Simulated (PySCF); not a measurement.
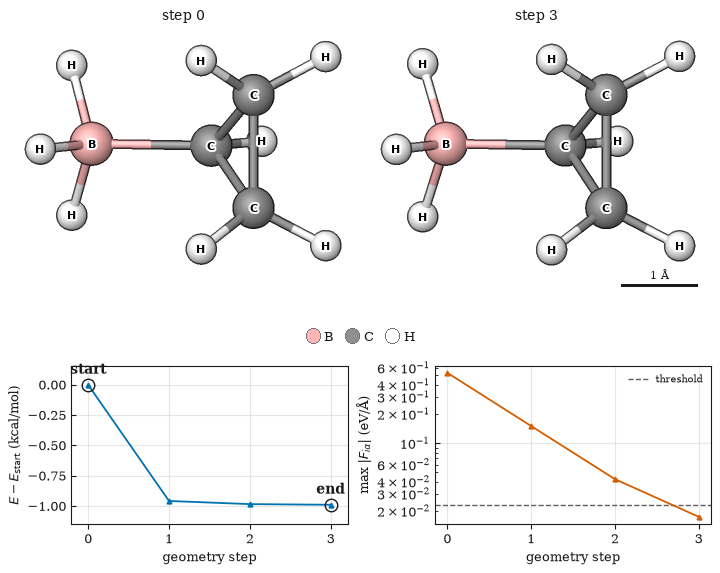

First and last geometry of a relaxation of C3H8B (charge −1), with the history of the run. A ball-and-stick model, seen at a tilt.

The start comes from GFN2-xTB.

Theory: PySCF 2.14.0, density-fitted response routines, PBE0-D3(BJ)/def2-SVP geometry optimisation, gas phase. 

**Read the history and describe the run.**

It converged. An H atom moves most after the best rigid fit: 0.065 Å. By element the largest moves are H 0.065 Å, C 0.021 Å, B 0.016 Å. Some distances before and after: B–H 1.224 → 1.255 Å, C–H 1.083 → 1.097 Å, C–C 1.501 → 1.507 Å, B–C 1.634 → 1.629 Å. After 3 geometry steps the energy has fallen by 0.99 kcal/mol. The largest force component goes from 0.53 to 0.017 eV/Å. The run took about 10 core-seconds on a shared host.

Limits of the set-up: the basis has no diffuse functions, which an anion needs.
